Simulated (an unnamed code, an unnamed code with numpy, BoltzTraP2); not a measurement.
# SiPbN2 (invented, chalcopyrite type): band edges, effective masses and transport, part 4 of 5

Aim: where do the bands of SiPbN2 (invented, chalcopyrite type) have their extrema, how heavy are electrons and holes, and what Seebeck coefficient follows?

unnamed code; DFT LDA, scalar-relativistic, plane waves, PAW.

So far, gap on the ground-state mesh (eV): step 3 (rough relaxation) 0.287; step 4 (relaxation) 0.280; step 5 (tight relaxation) 0.285. The relaxed cell has a = 5.360, c = 7.322 Å (conventional setting).

### Step 8. Locating the extrema

The input, input.yaml:

```yaml
crystal:
  lattice:
    - [-2.680192372, 2.680192372, 3.6611532325]
    - [2.680192372, -2.680192372, 3.6611532325]
    - [2.680192372, 2.680192372, -3.6611532325]
  atoms:
    - { symbol: Pb, position: [0.0, 0.0, 0.0] }
    - { symbol: Pb, position: [0.75, 0.25, 0.5] }
    - { symbol: Si, position: [0.5, 0.5, 0.0] }
    - { symbol: Si, position: [0.25, 0.75, 0.5] }
    - { symbol: "N", position: [0.375, 0.7397510259, -0.1352489741] }
    - { symbol: "N", position: [0.875, 0.5102489741, 0.1352489741] }
    - { symbol: "N", position: [0.2602489741, 0.125, 0.6352489741] }
    - { symbol: "N", position: [0.4897510259, 0.625, 0.3647510259] }
kpoints:
  mp_grid: { grid: [10, 10, 10] }
hamiltonian:
  xc: lda
scf:
  occupations: { method: gaussian, width: 0.01 }
  n_extra_bands: 14
output:
  eigenvalues: true
  eigenstates:
    kpoints:
      - [0.295787719, -0.295787719, 0.295787719]
      - [0.288410811, -0.288410811, 0.303164626]
      - [0.303164626, -0.303164626, 0.303164626]
      - [0.305864603, -0.285710834, 0.285710834]
      - [0.295787719, -0.295787719, 0.306220242]
      - [0.285355196, -0.285355196, 0.295787719]
      - [0.297696891, -0.283446024, 0.293878547]
      - [0.283446024, -0.297696891, 0.308129414]
      [... 30 more points cut here ...]
checkpoint:
  read: start.run
  write: ck
  compress: false
  write_wavefunctions: false
  write_every: 100000
```

The run is started by

```bash
> dft run input.yaml --threads 4 --pin off --max-ram 9216MiB --backend cpu --events-out ev --progress --plain --runs-dir out
```

Numbers of over 12 decimals in the logs are rounded to 6 here.

The program printed:

```text
[...]
Crystal: 8 atoms, lattice volume = 105.199 Å³
Basis set: ecut = 420 eV, 2053 PW (Γ)
Bands: 42, of which v1, the nominal top of the filled ones, is band 28 counted from 1 (27 counted from 0)
Symmetry: 8 space group operations
[...]
k-points: 102 of 1000 (time reversal used)
[...]
--- Band table (eV; the first three rows and the last of 102) ---
  k-point 0: bands = [... 24 lower, 8.8649, 8.8649, 9.1059, 10.0627, 11.2122, 14.0351, 14.0351, 16.1629, ... 10 higher]
  k-point 1: bands = [... 24 lower, 8.5820, 9.0214, 9.2191, 10.2832, 11.4108, 13.9596, 14.0113, 15.9206, ... 10 higher]
  k-point 2: bands = [... 24 lower, 8.3851, 8.8383, 10.0468, 10.5491, 11.8380, 13.9626, 14.0620, 15.5717, ... 10 higher]
  k-point 101: bands = [... 24 lower, 9.5466, 9.5466, 10.2821, 10.2821, 13.1037, 13.1037, 13.7189, 13.7189, ... 10 higher]
[key lines of the parts left out:]
SCF converged after 7 iterations
Free energy (F): -25920.987473 eV
Fermi energy:    11.069884 eV
```

The job ended after 5.4 s (4 threads of AMD EPYC 9R45, shared host; peak memory 0.68 GiB).

### Step 9. Effective masses

The curvature is taken from levels at small steps around each extremum, in 13 directions and at two step lengths.

input.yaml, the sections that differ from step 8:

```yaml
output:
  eigenvalues: true
  eigenstates:
    kpoints:
      - [0.0, 0.0, 0.0]
      - [-0.003412527, 0.003412527, 0.003412527]
      - [0.003412527, -0.003412527, 0.003412527]
      - [0.004661525, 0.004661525, -0.004661525]
      - [0.0, 0.0, 0.004826042]
      - [-0.004826042, 0.004826042, 0.0]
      - [0.000883175, 0.005709217, -0.000883175]
      - [-0.005709217, -0.000883175, 0.005709217]
      [... 151 more points cut here ...]
# crystal, kpoints, hamiltonian, scf, checkpoint: as in step 8
```

The program printed:

```text
[...]
Crystal: 8 atoms, lattice volume = 105.199 Å³
Basis set: ecut = 420 eV, 2053 PW (Γ)
Bands: 42, of which v1, the nominal top of the filled ones, is band 28 counted from 1 (27 counted from 0)
Symmetry: 8 space group operations
[...]
k-points: 102 of 1000 (time reversal used)
[...]
SCF iter   7: F=-25920.987473 eV  HF=-25920.987473 eV  |F-HF|=0.00e0  |Δ(HF+E_count)|=    0.00e0  Δρ=1.07e-8  dr2=5.40e-14  ethr=1.00e-12  ⟨swp⟩=2.0  Hψ=11817  notcnv=0
SCF 1 converged in 7 iterations: F = -25920.987473 eV  dr2 = 5.40e-14
[...]
SCF converged after 7 iterations
Free energy (F): -25920.987473 eV
[...]
Internal energy: -25920.987473 eV  (E = F + TS)
E sigma→0 (E₀):  -25920.987473 eV
Fermi energy:    11.069884 eV
[...]
--- Band table (eV; the first three rows and the last of 102) ---
  k-point 0: bands = [... 24 lower, 8.8649, 8.8649, 9.1059, 10.0627, 11.2122, 14.0351, 14.0351, 16.1629, ... 10 higher]
  k-point 1: bands = [... 24 lower, 8.5820, 9.0214, 9.2191, 10.2832, 11.4108, 13.9596, 14.0113, 15.9206, ... 10 higher]
  k-point 2: bands = [... 24 lower, 8.3851, 8.8383, 10.0468, 10.5491, 11.8380, 13.9626, 14.0620, 15.5717, ... 10 higher]
  k-point 101: bands = [... 24 lower, 9.5466, 9.5466, 10.2821, 10.2821, 13.1037, 13.1037, 13.7189, 13.7189, ... 10 higher]
```

Run time: 9.1 s. Hardware: 4 threads; peak memory 0.71 GiB; 35 s of CPU time.

Numbers from this step:

| Property | Result |
| --- | --- |
| gap | 0.2847 eV |
| least direct gap at the extrema | 0.9458 eV |

Principal masses from central differences at 0.008 and 0.03 1/Å; none where several bands meet, where no mass tensor could be fitted or where the gap at the point is too small for a parabola. Band extrema:

| band | point | k1 | k2 | k3 | valleys in the zone | degeneracy | E - E_VBM (eV) | direct gap there (eV) | m1 (m_e) | m2 (m_e) | m3 (m_e) | DOS mass of one valley (m_e) | conductivity mass (m_e) | non-parabolicity (1/eV) |
| --- | --- | --- | --- | --- | --- | --- | --- | --- | --- | --- | --- | --- | --- | --- |
| conduction | Γ | 0 | 0 | 0 | 1 | 1 | 0.2847 | 1.149 | 0.172 | 0.502 | 0.502 | 0.351 | 0.306 | - |
| valence | Γ-S_0 0.77 | 0.2959 | -0.2959 | 0.2959 | 4 | 1 | 0 | 0.9458 | 0.246 | 0.669 | 1.86 | 0.674 | 0.492 | - |
| valence | Γ-M 0.74 | 0.3687 | 0.3687 | -0.3687 | 2 | 1 | -0.2508 | 2.603 | 0.74 | 2.61 | 2.61 | 1.71 | 1.42 | - |

Cartesian directions of the cell. Directional masses, by row:

| band | point | branch from the edge | offset from the edge (eV) | m along 100 (m_e) | m along 010 (m_e) | m along 001 (m_e) | m along 110 (m_e) | m along 101 (m_e) | m along 011 (m_e) | m along 111 (m_e) |
| --- | --- | --- | --- | --- | --- | --- | --- | --- | --- | --- |
| conduction | Γ | 1 | 0 | 0.502 | 0.502 | 0.172 | 0.502 | 0.256 | 0.256 | 0.306 |
| valence | Γ-S_0 0.77 | 1 | 0 | 0.247 | 0.674 | 1.88 | 0.359 | 0.434 | 0.989 | 0.491 |
| valence | Γ-M 0.74 | 1 | 0 | 2.61 | 2.61 | 0.74 | 2.61 | 1.15 | 1.15 | 1.41 |

The band alignment (eV, zero at the valence-band maximum):

|  | energy (eV) |
| --- | --- |
| conduction Γ | 0.28 |
| valence Γ-S_0 0.77 | 0.00 |
| valence Γ-M 0.74 | -0.25 |

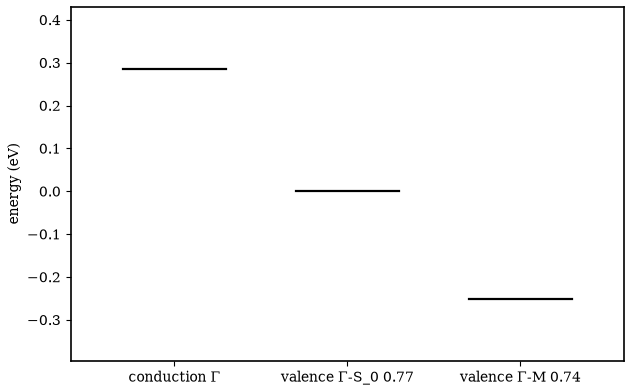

Band alignment.

The refined gap is 0.285 eV, within a few meV of the value on the ground-state mesh. Spin–orbit coupling is left out, and with these heavy atoms it can move the edges and change the masses.

### Step 10. Boltzmann transport at constant relaxation time

The bands are interpolated by star functions and summed on a fine mesh. With rigid bands and one relaxation time τ, the Seebeck coefficient is free of τ and the conductivities scale with it.

This step: DFT LDA, scalar-relativistic, plane waves, PAW (unnamed code with numpy post-processing).

Numbers from this step:

```yaml
hole_density_of_states_mass_at_300_k: 1.85 m_e, all valleys
electron_density_of_states_mass_at_300_k: 0.355 m_e, all valleys; rough where light
gap_used: 0.2847 eV
```

Rigid bands, constant relaxation time; rows that the mesh does not resolve are left out; y agrees with x. Transport, by row, the first 40 of 48 rows:

| T (K) | doping (cm^-3, + holes) | mu - E_VBM (eV) | S x (uV/K) | S z (uV/K) | sigma/tau x (1/(Ω m s)) | sigma/tau z (1/(Ω m s)) | kappa_e/tau x (W/(m K s)) | kappa_e/tau z (W/(m K s)) | S² sigma/tau x (W/(m K² s)) | S² sigma/tau z (W/(m K² s)) | R_H, B along z (cm³/C) | Lorenz number (1e-8 V²/K²) | conductivity mass (m_e) | minority/majority carriers | mean S with tau ~ 1/DOS (uV/K) |
| --- | --- | --- | --- | --- | --- | --- | --- | --- | --- | --- | --- | --- | --- | --- | --- |
| 300 | -1.00e21 | 0.9633 | -30.2 | -31.7 | 2.54e19 | 1.11e20 | 1.93e14 | 8.19e14 | 2.32e10 | 1.12e11 | -0.00618 | 2.48 | 0.522 | 4.10e-18 | 15.6 |
| 300 | -3.00e20 | 0.69 | -22.6 | -28.6 | 1.20e19 | 4.04e19 | 8.57e13 | 2.94e14 | 6.13e9 | 3.31e10 | -0.0208 | 2.41 | 0.394 | 5.40e-13 | -8.7 |
| 300 | -1.00e20 | 0.4919 | -49 | -51.8 | 4.88e18 | 1.46e19 | 3.37e13 | 1.02e14 | 1.17e10 | 3.91e10 | -0.0623 | 2.33 | 0.347 | 3.40e-9 | -28.2 |
| 300 | -3.00e19 | 0.3754 | -103 | -102.8 | 1.56e18 | 4.61e18 | 9.97e12 | 2.97e13 | 1.66e10 | 4.87e10 | -0.208 | 2.14 | 0.328 | 1.00e-6 | -71 |
| 300 | -1.00e19 | 0.3173 | -175.1 | -174.1 | 5.32e17 | 1.58e18 | 3.16e12 | 9.36e12 | 1.63e10 | 4.78e10 | -0.624 | 1.98 | 0.32 | 2.90e-5 | -134.3 |
| 300 | -3.00e18 | 0.2749 | -268.3 | -267.8 | 1.61e17 | 4.79e17 | 9.77e11 | 2.73e12 | 1.16e10 | 3.44e10 | -2.07 | 1.95 | 0.317 | 5.10e-4 | -223.1 |
| 300 | -1.00e18 | 0.2433 | -351.2 | -358.5 | 5.44e16 | 1.61e17 | 5.14e11 | 9.35e11 | 6.71e9 | 2.07e10 | -6.08 | 2.42 | 0.315 | 0.0051 | -312.2 |
| 300 | -1.00e17 | 0.1908 | -154.8 | -499.8 | 1.03e16 | 2.28e16 | 1.22e12 | 3.85e11 | 2.46e8 | 5.70e9 | -14.4 | 21.7 | - | 0.28 | -463.6 |
| 300 | 1.00e17 | 0.158 | 499 | -351.4 | 1.20e16 | 8.01e15 | 1.07e12 | 7.84e11 | 2.99e9 | 9.90e8 | 19.5 | 30.4 | - | 0.28 | -404.8 |
| 300 | 1.00e18 | 0.1069 | 567.4 | 466.5 | 7.16e16 | 1.29e16 | 5.78e11 | 5.21e11 | 2.30e10 | 2.81e9 | 4.94 | 3.58 | 0.544 | 0.0054 | 384 |
| 300 | 3.00e18 | 0.0783 | 478.5 | 454.2 | 2.13e17 | 3.62e16 | 1.28e12 | 3.36e11 | 4.87e10 | 7.47e9 | 1.67 | 2.09 | 0.549 | 6.00e-4 | 404.4 |
| 300 | 1.00e19 | 0.0462 | 376.5 | 361.4 | 7.07e17 | 1.19e17 | 4.10e12 | 6.25e11 | 1.00e11 | 1.56e10 | 0.503 | 1.92 | 0.551 | 5.20e-5 | 316.6 |
| 300 | 3.00e19 | 0.0151 | 284.9 | 269.9 | 2.11e18 | 3.53e17 | 1.23e13 | 1.75e12 | 1.71e11 | 2.57e10 | 0.168 | 1.93 | 0.555 | 5.20e-6 | 227.1 |
| 300 | 1.00e20 | -0.025 | 191.3 | 174.4 | 6.90e18 | 1.12e18 | 4.18e13 | 5.79e12 | 2.52e11 | 3.41e10 | 0.0506 | 2 | 0.567 | 3.30e-7 | 135.6 |
| 300 | 3.00e20 | -0.0759 | 120.4 | 99.4 | 1.98e19 | 2.94e18 | 1.26e14 | 1.65e13 | 2.86e11 | 2.91e10 | 0.017 | 2.12 | 0.598 | 1.60e-8 | 68.2 |
| 300 | 1.00e21 | -0.1635 | 64.3 | 43.9 | 5.82e19 | 6.53e18 | 3.79e14 | 4.75e13 | 2.41e11 | 1.26e10 | 0.00506 | 2.18 | 0.688 | 1.60e-10 | 25.4 |
| 600 | -1.00e21 | 0.9478 | -55.4 | -55 | 2.55e19 | 1.09e20 | 4.20e14 | 1.60e15 | 7.84e10 | 3.29e11 | -0.00607 | 2.54 | 0.53 | 2.30e-9 | 29.2 |
| 600 | -3.00e20 | 0.68 | -46.9 | -59.6 | 1.16e19 | 3.99e19 | 1.64e14 | 5.91e14 | 2.56e10 | 1.42e11 | -0.0211 | 2.42 | 0.401 | 1.30e-6 | -15.1 |
| 600 | -1.00e20 | 0.4801 | -92.6 | -99.6 | 4.71e18 | 1.44e19 | 5.97e13 | 1.91e14 | 4.04e10 | 1.43e11 | -0.0627 | 2.18 | 0.355 | 1.90e-4 | -58.6 |
| 600 | -3.00e19 | 0.3519 | -161.4 | -173.1 | 1.54e18 | 4.53e18 | 2.55e13 | 5.61e13 | 4.00e10 | 1.36e11 | -0.201 | 2.35 | 0.336 | 0.0076 | -127.6 |
| 600 | -1.00e19 | 0.2787 | -161.6 | -246.6 | 6.18e17 | 1.67e18 | 3.41e13 | 2.36e13 | 1.62e10 | 1.02e11 | -0.421 | 5.26 | - | 0.086 | -199.7 |
| 600 | -3.00e18 | 0.2342 | -0.2 | -289.8 | 4.06e17 | 8.19e17 | 5.01e13 | 1.88e13 | 13000 | 6.88e10 | -0.258 | 12.2 | - | 0.43 | -248.5 |
| 600 | -1.00e18 | 0.2189 | 99.4 | -296.6 | 3.90e17 | 6.38e17 | 5.28e13 | 1.96e13 | 3.86e9 | 5.61e10 | -0.0479 | 14.7 | - | 0.75 | -261.2 |
| 600 | -1.00e17 | 0.2119 | 147.4 | -296.7 | 3.93e17 | 5.70e17 | 5.29e13 | 2.04e13 | 8.53e9 | 5.02e10 | 0.0579 | 15.5 | - | 0.97 | -265.2 |
| 600 | 1.00e17 | 0.2103 | 157.9 | -296.4 | 3.94e17 | 5.56e17 | 5.28e13 | 2.06e13 | 9.82e9 | 4.88e10 | 0.0808 | 15.6 | - | 0.97 | -265.8 |
| 600 | 1.00e18 | 0.2035 | 203.6 | -293.2 | 4.04e17 | 4.99e17 | 5.20e13 | 2.17e13 | 1.68e10 | 4.29e10 | 0.177 | 16 | - | 0.75 | -267.8 |
| 600 | 3.00e18 | 0.1889 | 287.9 | -274.8 | 4.48e17 | 4.03e17 | 4.82e13 | 2.46e13 | 3.71e10 | 3.04e10 | 0.33 | 15.5 | - | 0.44 | -264.6 |
| 600 | 1.00e19 | 0.1503 | 396.5 | -117.2 | 7.44e17 | 2.72e17 | 3.43e13 | 3.30e13 | 1.17e11 | 3.74e9 | 0.361 | 9.63 | - | 0.1 | -174.5 |
| 600 | 3.00e19 | 0.0969 | 371.9 | 194.8 | 1.89e18 | 3.31e17 | 3.01e13 | 2.79e13 | 2.61e11 | 1.26e10 | 0.165 | 3.58 | 0.626 | 0.013 | 102.7 |
| 600 | 1.00e20 | 0.0302 | 282 | 247.2 | 6.06e18 | 8.72e17 | 6.70e13 | 1.83e13 | 4.82e11 | 5.33e10 | 0.0516 | 1.95 | 0.652 | 0.0011 | 188.3 |
| 600 | 3.00e20 | -0.04 | 197.2 | 180.8 | 1.74e19 | 2.34e18 | 1.88e14 | 3.16e13 | 6.77e11 | 7.66e10 | 0.0173 | 1.82 | 0.682 | 9.70e-5 | 127.2 |
| 600 | 1.00e21 | -0.14 | 116 | 119.4 | 5.09e19 | 6.16e18 | 5.68e14 | 9.42e13 | 6.84e11 | 8.79e10 | 0.00517 | 1.9 | 0.784 | 4.20e-6 | 52.6 |
| 900 | -1.00e21 | 0.9243 | -80.3 | -75.6 | 2.57e19 | 1.05e20 | 6.66e14 | 2.26e15 | 1.66e11 | 5.98e11 | -0.00598 | 2.56 | 0.542 | 3.00e-6 | 26.1 |
| 900 | -3.00e20 | 0.6583 | -77.7 | -93.8 | 1.11e19 | 3.89e19 | 2.52e14 | 8.86e14 | 6.71e10 | 3.42e11 | -0.0214 | 2.53 | 0.415 | 3.10e-4 | -24.3 |
| 900 | -1.00e20 | 0.4593 | -119 | -141.7 | 4.57e18 | 1.42e19 | 1.23e14 | 2.94e14 | 6.47e10 | 2.85e11 | -0.0603 | 2.57 | 0.367 | 0.012 | -84.5 |
| 900 | -3.00e19 | 0.3309 | -80.1 | -205.3 | 2.04e18 | 5.31e18 | 1.82e14 | 1.25e14 | 1.31e10 | 2.24e11 | -0.102 | 5.78 | - | 0.17 | -150.8 |
| 900 | -1.00e19 | 0.2806 | 37.6 | -230.6 | 1.67e18 | 3.31e18 | 2.30e14 | 1.05e14 | 2.36e9 | 1.76e11 | -0.0551 | 9.43 | - | 0.55 | -181.3 |
| 900 | -3.00e18 | 0.2625 | 97.5 | -236.1 | 1.65e18 | 2.78e18 | 2.39e14 | 1.05e14 | 1.57e10 | 1.55e11 | -0.0209 | 10.6 | - | 0.84 | -191 |
| 900 | -1.00e18 | 0.2574 | 115 | -237 | 1.66e18 | 2.64e18 | 2.39e14 | 1.06e14 | 2.19e10 | 1.48e11 | -0.0106 | 10.9 | - | 0.94 | -193.4 |
| 900 | -1.00e17 | 0.2552 | 122.8 | -237.3 | 1.66e18 | 2.58e18 | 2.40e14 | 1.06e14 | 2.50e10 | 1.46e11 | -0.00602 | 11 | - | 0.99 | -194.4 |

Mean of the diagonal. Table of Seebeck coefficient by p-type doping:

| p-type doping (cm^-3) | 300 K (μV/K) | 600 K (μV/K) | 900 K (μV/K) |
| --- | --- | --- | --- |
| 1.0e17 | 216 | 6.5 | 3.9 |
| 1.0e18 | 534 | 38 | 9 |
| 3.0e18 | 470 | 100 | 20.2 |
| 1.0e19 | 371 | 225 | 57.2 |
| 3.0e19 | 280 | 313 | 132 |
| 1.0e20 | 186 | 270 | 227 |
| 3.0e20 | 113 | 192 | 233 |
| 1.0e21 | 57.5 | 117 | 165 |

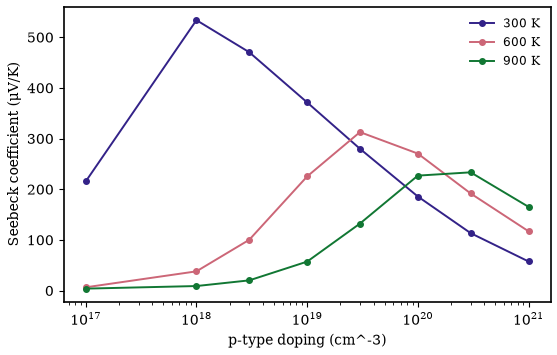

Seebeck coefficient, plotted against p-type doping.

The density of states has structure finer than the step of the table below, so its rows give means over 0.2 eV, whole bins alone (the curve runs from -1.5 to 1.78 eV). Peaks (eV: height): -0.82: 4.59, -0.42: 6.18, 1.54: 2.33.

The density of states by energy, zero at the valence-band maximum; means over each step:

| energy (eV) | density of states (states/eV/cell) |
| --- | --- |
| -1.4 | 2.79 |
| -1.2 | 2.44 |
| -1.0 | 3.18 |
| -0.8 | 4.19 |
| -0.6 | 3.60 |
| -0.4 | 4.40 |
| -0.2 | 1.47 |
| 0.0 | 0.201 |
| 0.2 | 0.00115 |
| 0.4 | 0.0533 |
| 0.6 | 0.109 |
| 0.8 | 0.187 |
| 1.0 | 0.672 |
| 1.2 | 1.05 |
| 1.4 | 1.64 |
| 1.6 | 2.14 |

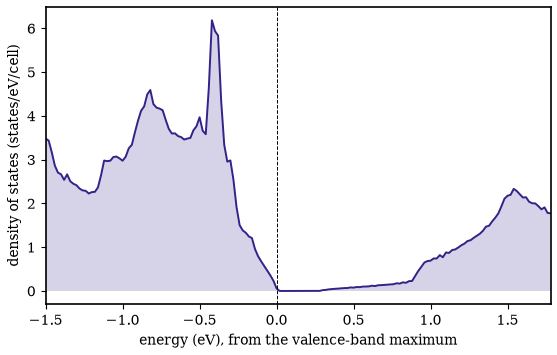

Density of states, plotted against energy.

The hot, lightly doped rows show conduction by both carriers. Its onset is set by the gap, which a semilocal level does not get right.

Settings: bands on 14×14×14 points, 1507 star functions (5 a point), sums on 81×81×96; no shift of the gap.

The thermal density-of-states mass of electrons, 0.35 mₑ, agrees with 0.35 mₑ from the curvature and the valley count.

(Continued in part 5 of 5.)

[Launcher and loader lines and one remark on files are left out of these logs.]

[Logs are printed without paths, hosts, clocks, repeated set-up lines and the standing remarks that a program may print on its own settings, such as how far it seeks lower states.]

[Hosts, paths, dates, database ids (printed as entryN), source tags and the programs' standing remarks are cut or masked in the printed files.]
